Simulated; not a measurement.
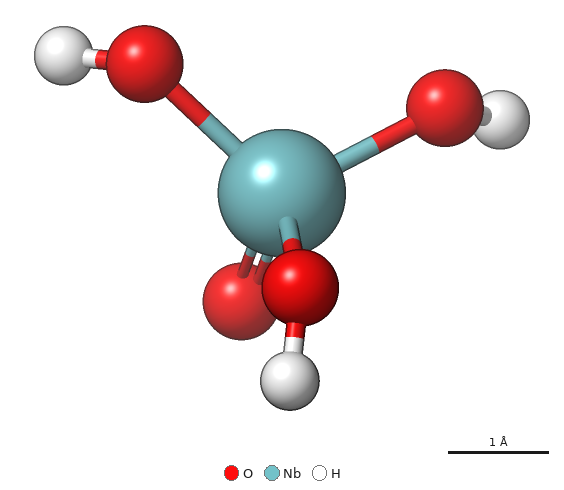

The picture shows the input geometry.

Input:

```yaml
crystal:
  periodic: [false, false, false]
  atoms:
    - {symbol: O, position_ang: [-1.476319, 0.236554, 0.906696]}
    - {symbol: Nb, position_ang: [-0.043600, 0.001917, 0.026957]}
    - {symbol: O, position_ang: [1.444471, 0.334349, 1.162137]}
    - {symbol: O, position_ang: [-0.014002, 1.204320, -1.445056]}
    - {symbol: O, position_ang: [0.012741, -1.790746, -0.602837]}
    - {symbol: H, position_ang: [1.456703, 0.593717, 2.084037]}
    - {symbol: H, position_ang: [-0.663424, 1.858142, -1.705983]}
    - {symbol: H, position_ang: [-0.624471, -2.495454, -0.481750]}
basis:
  gaussian: {orbitals: def2-SVP}
hamiltonian: {xc: {name: revPBE}}
md: {timestep: 1 fs, n_steps: 50, ensemble: nve, temperature: 1500, initial_velocities: maxwell_boltzmann, seed: 909}
```

It was started with:

```sh
dft run in.yaml --threads 4 --pin off --events-out ev --progress --plain --max-ram 10444MiB
```

Result (its end):

```
mean field -9785.60075545 eV, -359.6141948444 hartree, gradient 2.5e-5 eV, S^2 0.000000; 0 other end points of the search recorded, 0 dependent functions left out
the calculation of the forces begins
reference -9785.60084681 eV, -359.6141982019 hartree; 24, 24 occupied and 78, 78 virtual orbitals, 1023 factors
1023 factors; their error is unknown
mean field -9785.60075545 eV, -359.6141948444 hartree, gradient 2.5e-5 eV, S^2 0.000000; 1 other end points of the search recorded, 0 dependent functions left out
the calculation of the forces begins
reference -9785.60084681 eV, -359.6141982019 hartree; 24, 24 occupied and 78, 78 virtual orbitals, 1023 factors
md step    50: t =    50.00 fs  T =   673.7 K  F+E_penalty+E_count = -9785.60075545 eV  E_kin = 0.522524 eV  conserved = -9785.07823194 eV  (32 SCF iters)
Total energy: -9785.60084681 eV, -359.6141982019 hartree
Atom 0 at    -1.599274     0.255666     0.981515 Å, force     2.942675    -0.469587    -1.505813 eV/Å
Atom 1 at    -0.046450    -0.033676     0.080958 Å, force    -3.429662     1.243746     0.328141 eV/Å
Atom 2 at     1.479130     0.536904     1.062365 Å, force     0.423394    -0.357440     0.467879 eV/Å
Atom 3 at     0.184795     1.086276    -1.453877 Å, force    -1.766974     1.382766    -1.201956 eV/Å
Atom 4 at    -0.123048    -1.740760    -0.773386 Å, force     0.470773    -0.722434    -1.943557 eV/Å
Atom 5 at     1.230064     0.925234     1.914043 Å, force     0.207611     0.264469     0.551329 eV/Å
Atom 6 at    -0.476826     1.680274    -1.977730 Å, force     1.434163    -1.330025     1.288118 eV/Å
Atom 7 at     0.079654    -1.806597    -1.774264 Å, force    -0.281980    -0.011496     2.015859 eV/Å
Dipole moment:     0.243518     0.163118    -0.400175 e Å
```

The run converged.

A run of the calculation behind this (8 atoms in its input) took 50 s (wall time) on 4 threads of Arm Neoverse V2. The host was shared, so the time is rough. The program was a development build.
